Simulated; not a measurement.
# Work function of Ca(100) under F

PBE-D3(BJ) in the unnamed code; the work function is that of the covered face.

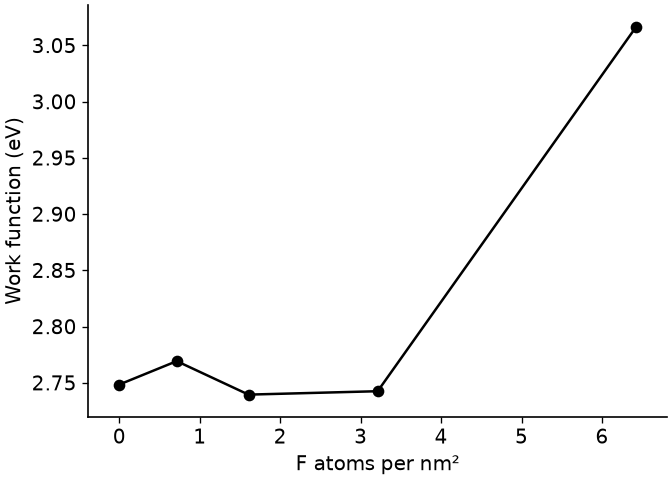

The clean face has 2.75 eV. With F the work function rises to 3.07 eV at 6.4 per nm², the densest layer that was run. F was placed in hollows in every run. Whether layers this dense form on the real surface, or with other sites, isn't tested.

| F per nm² | work function (eV) |
| --- | --- |
| 0.00 | 2.75 |
| 0.71 | 2.77 |
| 1.61 | 2.74 |
| 3.21 | 2.74 |
| 6.42 | 3.07 |

Unless a measurement is named, the values are calculated.

Measured cost of this study's runs, whether or not they are used above (unnamed code, PBE-D3(BJ), cutoff 420 eV), all on 4 threads of Arm Neoverse V1, shared host:

| run | formula | atoms | k-mesh | wall time |
| --- | --- | --- | --- | --- |
| relaxation of atoms | Ca | 4 | 8×8×1 | 15 s |
| relaxation of atoms | Ca36F | 37 | 3×3×1 | 13 min |
| relaxation of atoms and DOS | Ca16F | 17 | 4×4×1 | 3.8 min |
| relaxation of atoms and DOS | Ca8F | 18 | 4×4×1 | 3.3 min |
| relaxation of atoms | Ca4F | 5 | 8×8×1 | 46 s |
